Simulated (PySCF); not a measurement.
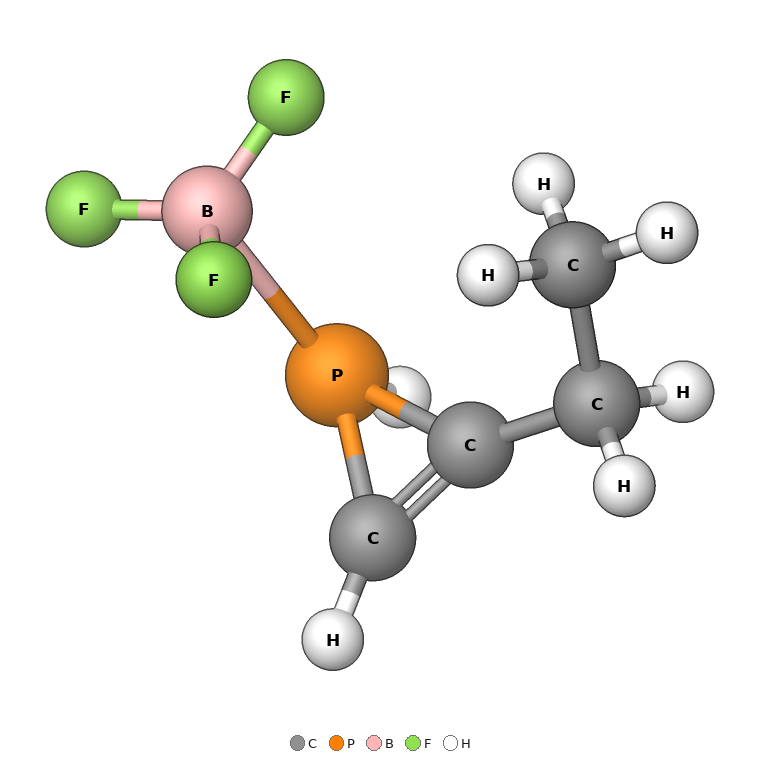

The computed structure is the end point of a GFN2-xTB optimisation. No frequency run is at hand to confirm it as a minimum. Level of theory: B3LYP/def2-SVPD, gas phase (PySCF 2.14.0). Excitations: vertical, linear response.

Predict the main results.

The species is C4H7BF3P (`CCC1=C[P@H+]1[B-](F)(F)F`).
- dipole moment: 4.85 D
- HOMO energy (Kohn–Sham orbital): −7.54 eV
- LUMO energy (Kohn–Sham orbital): −1.02 eV
- HOMO–LUMO gap: 6.53 eV
- mean static polarisability: 86.9 bohr³
- lowest vertical singlet excitation: 5.63 eV
- its oscillator strength: 0.010
- brightest of the 8 lowest singlets: 7.27 eV
- its oscillator strength: 0.20

The geometry is semi-empirical. Around B, P such bond lengths and angles can be off by a tenth of an ångström or more and by several degrees, and values that hang on the shape move with them.

Time and hardware: the TDDFT B3LYP/def2-SVPD run behind this (16 atoms in its input) took 63 s of wall time on one thread of Arm Neoverse V1, with a peak memory of 0.97 GiB. The host was shared, so the time is rough.
